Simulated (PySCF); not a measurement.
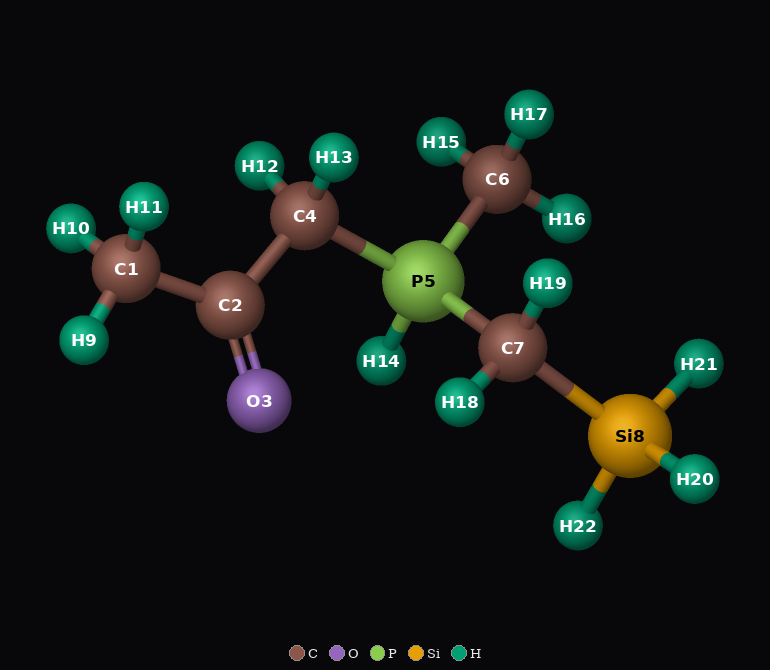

The species has charge +1 and is a spin singlet. The computed structure is the end point of a PBE0-D3(BJ)/def2-SVP optimisation. No frequency run is at hand to confirm it as a minimum. Level of theory: delta-SCF UKS SCAN, pcX-2 on the ionised atom, pcseg-1 elsewhere, spin-free X2C (PySCF 2.14.0).

Give the core-electron binding energies (to vacuum; p and d levels without spin–orbit splitting) of C1 1s, C2 1s, O3 1s, C4 1s, P5 1s, P5 2p, C6 1s, C7 1s, Si8 1s, Si8 2p.

| atom | level | binding energy (eV) |
| --- | --- | --- |
| C1 | 1s | 294.8 |
| C2 | 1s | 297.8 |
| O3 | 1s | 541.9 |
| C4 | 1s | 295.7 |
| P5 | 1s | 2156.6 |
| P5 | 2p | 143.2 |
| C6 | 1s | 295.7 |
| C7 | 1s | 295.0 |
| Si8 | 1s | 1850.5 |
| Si8 | 2p | 110.9 |

Time and hardware: the PySCF run behind this (22 atoms in its input) took 4.3 min on one thread of Arm Neoverse V1, with a peak memory of 0.85 GiB. The host was shared with other jobs, which can slow a run.
